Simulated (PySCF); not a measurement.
Input file:

```
{"job": {"kind": "nmr", "xc": "PBE0", "basis": {"default": "pcSseg-1", "Al": "pcSseg-2"}}, "charge": 0, "multiplicity": 1}
Al     0.160953     0.233143    -1.807065
N     -0.014044    -0.020125     0.159680
C      0.632957     1.125659     0.816311
C     -1.450547    -0.070962     0.472652
C      0.652431    -1.283905     0.510413
H      0.559814     1.041949     1.913563
H      0.145937     2.049870     0.477840
H      1.688908     1.157470     0.515500
H     -1.920377     0.862763     0.135650
H     -1.904193    -0.907286    -0.075472
H     -1.611977    -0.200938     1.555892
H      0.174371    -2.101700    -0.045198
H      1.706289    -1.225692     0.207786
H      0.582363    -1.476257     1.594045
F      1.823523     0.254632    -1.987979
F     -0.628809     1.693167    -2.016620
F     -0.626140    -1.132357    -2.366729
```

Run with:

```sh
OMP_NUM_THREADS=1 python probes_run.py task.json out
```

Geometry: PBE0-D3(BJ)/def2-SVP.

These are results of PySCF 2.14.0, PBE0/pcSseg-1 Al:pcSseg-2, SCF density, gas phase, non-relativistic, not measurements.

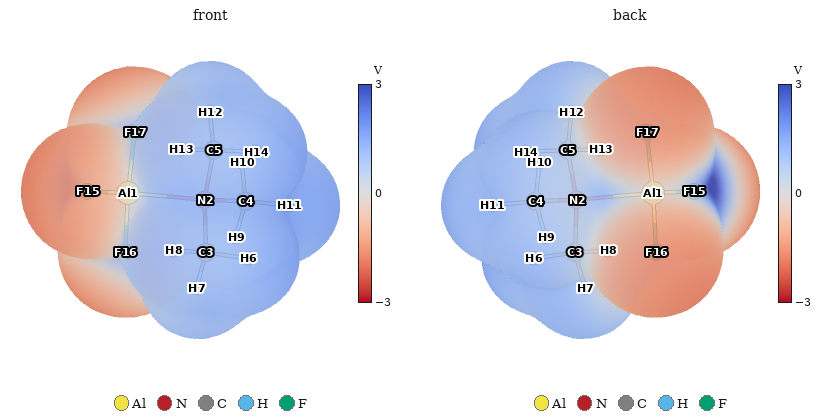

C$_{3}$H$_{9}$AlF$_{3}$N (Al(NMe3)F3). The electrostatic potential painted on the density surface at 0.002 e/bohr³, seen from the front and from behind; the colour scale runs from red (negative) to blue (positive).

**Where is the surface potential most negative and most positive?**

The most negative region (about −1.7 V) lies over F15, F16 and F17, the most positive (about +2.4 V) over Al1.

**What dipole moment does the calculation give?**

Its dipole moment is 6.10 D.

Time and hardware: the PBE0/pcSseg-1 Al:pcSseg-2 NMR shielding run behind this (17 atoms in its input) took 70 s on one thread of Intel Xeon at 2.7 GHz, with a peak memory of 1 GiB. The host was shared with other jobs, which can slow a run.
